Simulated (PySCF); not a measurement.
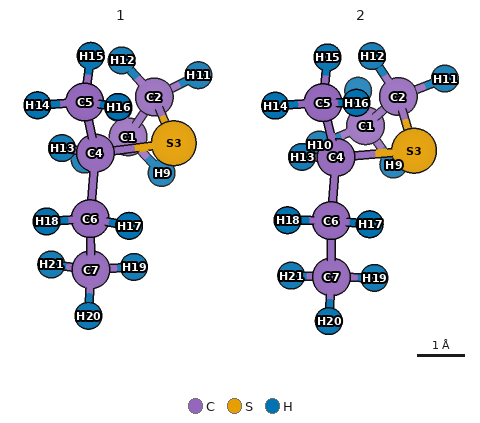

Two geometries of C₆H₁₄S, drawn at one scale. One is the start of a relaxation, the other its converged end. The picture is a ball-and-stick view, seen from a free direction.

All numbers below come from PBE0-D3(BJ)/def2-SVP geometry optimisation, gas phase in PySCF 2.14.0, density-fitted response routines. 

Which one is relaxed?

Answer. Structure 2 is the relaxed one. The start comes from GFN2-xTB. An H atom moves most after the best rigid fit: 0.37 Å. Largest moves by element: H 0.37 Å, C 0.24 Å, S 0.18 Å. Some distances before and after: C–H 1.090 → 1.102 Å, C–S 1.845 → 1.834 Å, C–S 1.825 → 1.815 Å. Among the angles between lasting bonds that change: H–C–H 108.9° → 106.3°, H–C–H 108.0° → 105.6°, C–C–C 112.3° → 114.5°. The energy falls by 0.070 eV in 6 geometry steps. Largest force component: 0.75 eV/Å at the start, 0.0068 eV/Å at the end. The run took of the order of 80 core-seconds on a shared host.
